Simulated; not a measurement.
# MgBr2 in SnS2: predicting the transmission of electrons through a thicker layer

How it was computed: unnamed code, plane waves with PAW datasets, PBE. A layer of MgBr2 (1T layers) is set into SnS2 (1T layers), which serves as both leads, on a net of side 3.68 Å (strains of 0.0 % for the lead and −3.9 % for the layer, against typed lattice constants near PBE's), with spacings from relaxations of each crystal under D3(BJ); the joins are as laid, not relaxed. T is the transmission of one spin for electrons 0.15 eV into the lead's conduction band (from the first grid energy with a channel), at the zone centre across the current, summed over the channels open there; d is the cell's length less the lead's stretch. The conduction offset, layer less lead, is +2.69 eV between the band edges, whatever their valley.

Runs in hand:

```tsv
stack (planes)	d (Å)	T
SnS2 12 / MgBr2 3	6.19	0.0866
SnS2 12 / MgBr2 6	12.60	2.29e−3
```

**Question.** A further stack, SnS2 12 / MgBr2 9, has d = 19.00 Å. Fit T ∝ exp(−βd) to the rows shown and predict its T.

Working: Through two points, β = ln(0.0866 / 2.29e−3) / (12.60 − 6.19) = 3.63 / 6.41 = 0.567 Å⁻¹. From the last point shown, T = 2.29e−3 × exp(−0.567 × 6.40) = 6.08e−5.

Check: The run gave T = 5.93e−5. The prediction is 1.03 times that, a miss under 10 %.

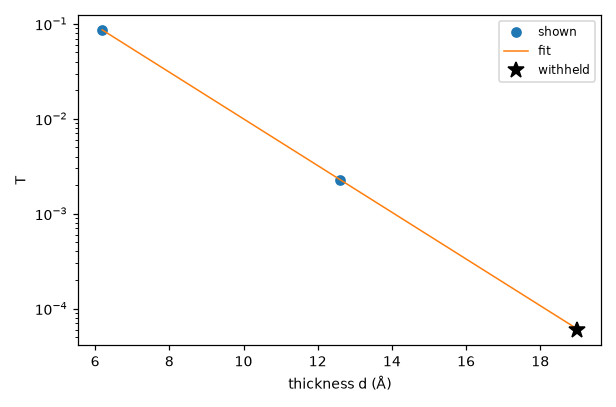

Fit and withheld run.

**Limits.** The energy is tied to a grid of 0.06 eV, and to each cell's own Fermi level, so its depth in the band drifts by up to a step between stacks, which bends ln T. Semilocal functionals make gaps too small, often by an eV or more, which enters masses, offsets and β. No spin-orbit coupling. Series are chosen for lead steps under 40 meV (30 for wells), a barrier that blocks and a steady trend in the rows shown; the data set holds 236 series of this kind, and not all pass.

Wall times in the study that this comes from, which may hold more runs than are used here, all on 4 threads of AMD EPYC 9R45 (Zen 5), shared host:

| run | level | formula | atoms | k-mesh | cutoff | runs | wall time |
| --- | --- | --- | --- | --- | --- | --- | --- |
| cell relaxation | PBE+D3(BJ) | SnS2 | 3 | 8×8×4 | 420 eV | 1 | 1.4 s |
| SCF and bands | PBE | SnS2 | 3 | 8×8×4 | 420 eV | 1 | 1.2 s |
| cell relaxation | PBE+D3(BJ) | MgBr2 | 3 | 8×8×4 | 420 eV | 1 | 1.6 s |
| SCF and bands | PBE | MgBr2 | 3 | 8×8×4 | 420 eV | 1 | 0.84 s |
| SCF and transmission | PBE | MgSn4S8Br2 | 15 | 8×8×1 | 420 eV | 1 | 4.4 s |
| SCF and transmission | PBE | MgSn2S4Br2 | 18 | 8×8×1 | 420 eV | 1 | 5.9 s |
| SCF, transmission and DOS | PBE | Mg3Sn4S8Br6 | 21 | 8×8×1 | 420 eV | 2 | 7.7 to 8 s each |
| align-bands (post-processing) | PBE | Mg3Sn4S8Br6 | 21 | – | – | 1 | 0.06 s |
| relaxation of atoms | PBE+D3(BJ) | Mg3Sn4S8Br6 | 21 | 8×8×1 | 420 eV | 1 | 5.1 s |

[Logs are printed without paths, hosts, clocks, repeated set-up lines and the standing remarks that a program may print on its own settings, such as how far it seeks lower states.]
